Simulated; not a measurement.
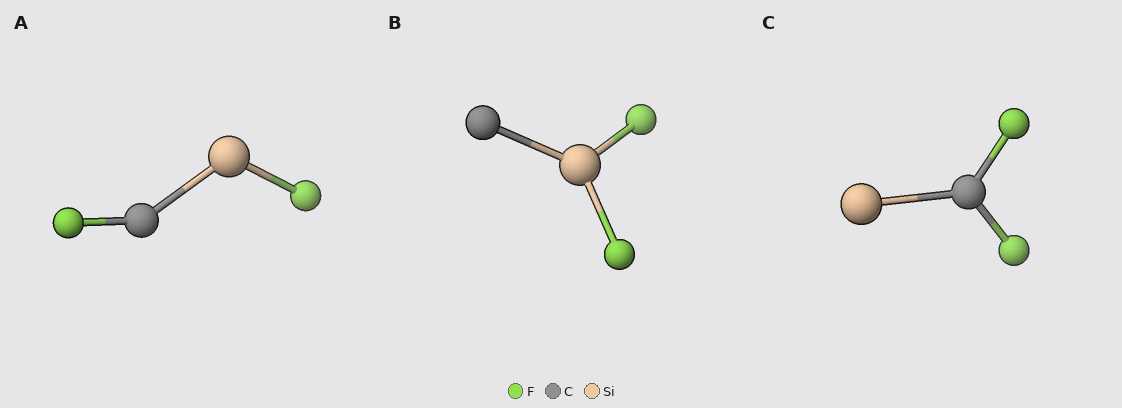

3 stationary structures of one formula. Geometries: PBE-D4/def2-SVP. Electronic energies: PBE-D4/def2-SVP, without zero-point energy. No frequency run is at hand to confirm each as a minimum.

### Which structure is the most stable?

C is lowest (C2v); A lies 0.049 eV above it (Cs), B lies 0.822 eV above it.

Time and hardware: 3 timed runs behind this (inputs of 4 atoms) took 4.6 to 7 s of wall time each, on 2 threads of Arm Neoverse V1. The hosts were shared, and the program was a development build.
